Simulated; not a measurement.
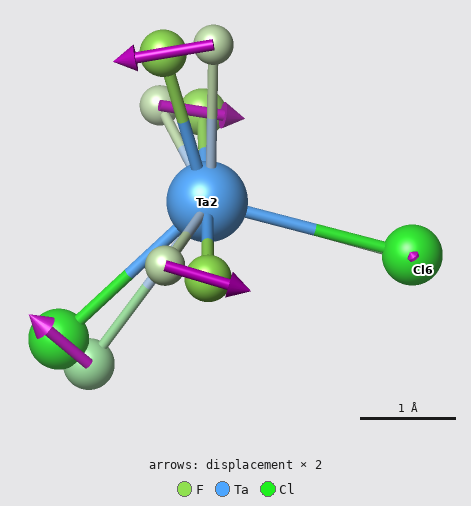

This is a relaxation of TaCl₂F₃. The starting structure is drawn faded, the final one solid; purple arrows show the displacements, magnified 2 times. The two geometries are superimposed by the best rigid fit.

Style: ball-and-stick. Shown from a free direction.

The start comes from PBE-D4/def2-SVP.

The calculation used an electronic-structure code, RKS PBE0-D4/def2-TZVP.

The input:
```yaml
crystal:
  periodic: [false, false, false]
  atoms:
    - {symbol: F, position_ang: [-1.111456, 0.242645, -1.507090]}
    - {symbol: Ta, position_ang: [-0.043554, -0.028408, 0.022243]}
    - {symbol: F, position_ang: [-1.528824, -1.005214, 0.653755]}
    - {symbol: F, position_ang: [0.957107, -1.260391, 1.039802]}
    - {symbol: Cl, position_ang: [1.786656, 0.048621, -1.416327]}
    - {symbol: Cl, position_ang: [-0.017730, 1.938646, 1.161517]}
basis:
  gaussian: {orbitals: def2-TZVP}
hamiltonian: {xc: pbe0, dispersion: d4}
relax: {f_tol: 0.005, max_steps: 150}
```

Describe the change and its energy.

Over 10 accepted moves (11 points after the start) the energy falls by 0.115 eV. Largest force component: 0.64 eV/Å at the start, 0.00019 eV/Å at the end. The line search rejected the trial step at point 7 of the run, counted from 0. The atom that moves furthest after the best rigid fit is F3 (0.54 Å). Largest moves by element: F 0.54 Å, Cl 0.44 Å, Ta 0.03 Å. Near-neighbour distances that change, for instance: Ta2–Cl5 2.329 → 2.273 Å, Ta2–F3 1.887 → 1.847 Å, Ta2–F4 1.885 → 1.875 Å, F1–Ta2 1.885 → 1.875 Å. Among the angles between lasting bonds that change: F1–Ta2–F4 146.4° → 175.1°, F3–Ta2–Cl5 147.4° → 121.5°, F1–Ta2–Cl6 106.8° → 91.3°.

Timing: a run of the PBE0-D4/def2-TZVP relaxation behind this (6 atoms in its input) needed 18 s of wall time on 4 threads of AMD EPYC 9R45. The command was `dft run in.yaml --threads 4 --pin off --events-out ev --progress --plain --max-ram 10444MiB`. The host was shared with other jobs. The program was a development build.
